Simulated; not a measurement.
# H₄OSi···NH₂ (doublet): what the fields show

```yaml
atoms:
  - { symbol: Si, position_ang: [0.3737, -0.0604, 0.3360] }
  - { symbol: H, position_ang: [1.3410, -0.3322, 1.4475] }
  - { symbol: O, position_ang: [1.1966, -0.1069, -1.1267] }
  - { symbol: H, position_ang: [1.5835, -0.9627, -1.3553] }
  - { symbol: H, position_ang: [-0.1503, 1.3198, 0.3856] }
  - { symbol: H, position_ang: [-0.6908, -1.0995, 0.3474] }
  - { symbol: N, position_ang: [-0.6108, 0.1146, 2.8348] }
  - { symbol: H, position_ang: [-0.6230, -0.7103, 3.4530] }
  - { symbol: H, position_ang: [-0.3104, 0.8856, 3.4498] }
```

Computed with an electronic-structure code, UKS B3LYP-D4/6-31G*.

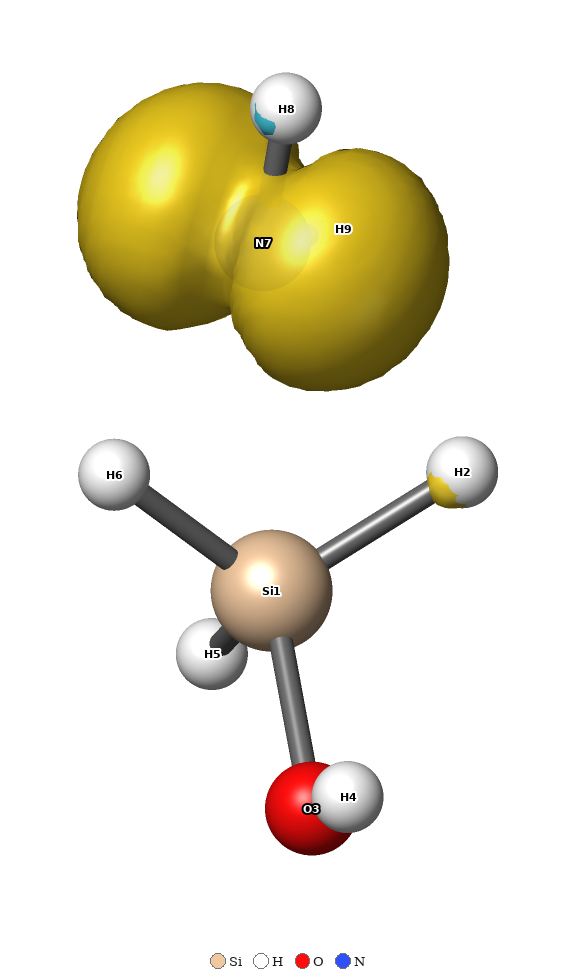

Figure 1. Isosurfaces of the spin density at +0.04 (yellow) and −0.04 e/Å³ (cyan), seen at an oblique angle.

### Describe the spin distribution.

The unpaired spin (1 electron) lies mostly on N7 (about 0.9), in electrons by Hirshfeld's partition.

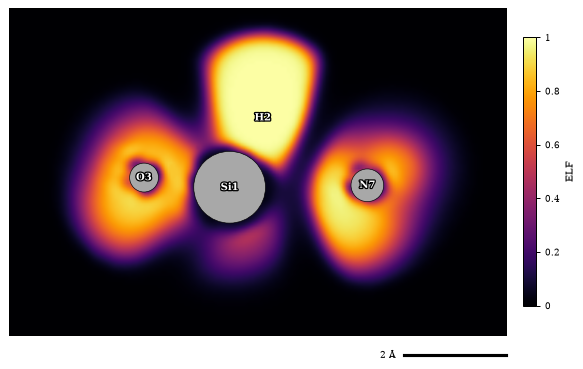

Figure 2. Electron localisation function on the plane of atoms H2, Si1 and O3. Grey discs cover the atomic cores.

### Interpret the plot.

The plane passes through Si, H, O and N nuclei.
Si1···N7 (2.69 Å): the ELF is about 0.15 at the midpoint.
Si–O (1.68 Å): the ELF peaks at about 0.90 between the atoms (a polar covalent bond).
Si–H (1.50 Å): the ELF climbs to about 1 towards the hydrogen, as it does in any bond to H.
The ELF also peaks beside O3, away from the bonds: non-bonding electrons, paired or unpaired.

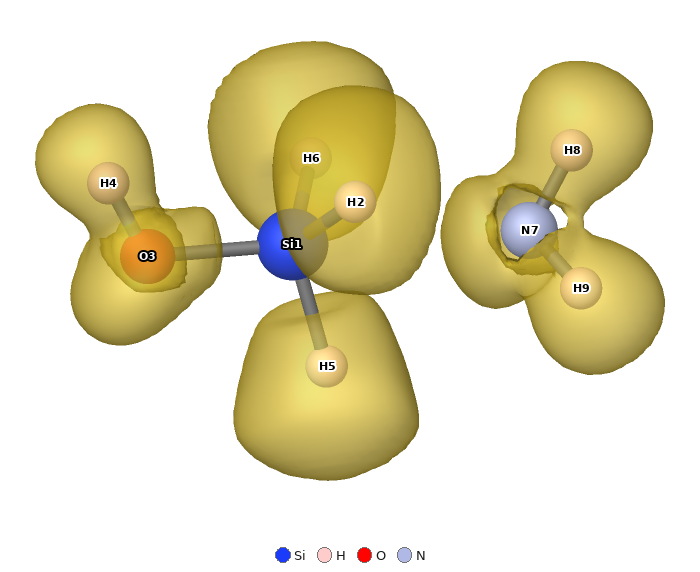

Figure 3. Isosurface of the ELF at 0.75 (yellow), seen across its widest extent. Core shells and regions of very low density are left out.

### Where are the electrons localised?

The surface consists of three regions around hydrogen nuclei, one joined region spread over several atoms (H, N), in which their bonds and any lone pairs are merged and one joined region spread over several atoms (H, O), in which their bonds and any lone pairs are merged.

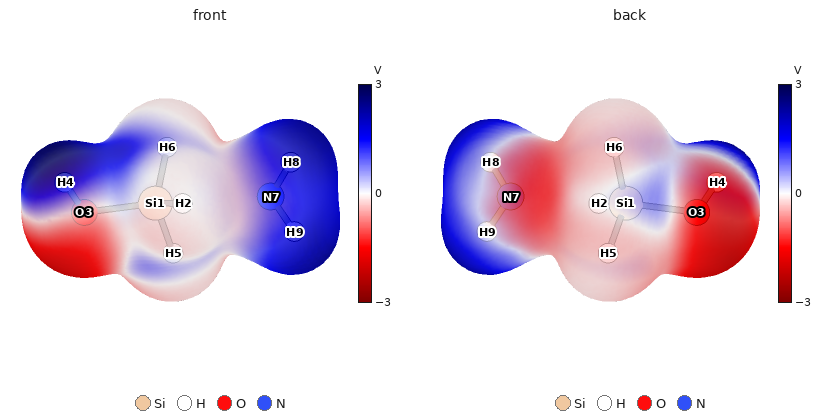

Figure 4. The molecular electrostatic potential painted on the density surface at 0.004 e/bohr³, seen from the front and from behind; red is negative and blue positive.

### Which sites attract a positive test charge, and which a negative one?

A positive charge is drawn to the negative regions and a negative charge to the positive ones. The most negative region (about −2.1 V) lies over O3, the most positive (about +2.9 V) over H4. O3 is a likely acceptor of a hydrogen bond.

Run time: the B3LYP-D4/6-31G* relaxation behind this (9 atoms in its input) took 76 s of wall time on one thread of Arm Neoverse V1, with a peak memory of 0.15 GiB. Command: `dft run input.yaml --threads 1 --pin off --max-ram 2048MiB --backend cpu --events-out ev --progress --plain --runs-dir out`. The host was shared, and the program was a development build.
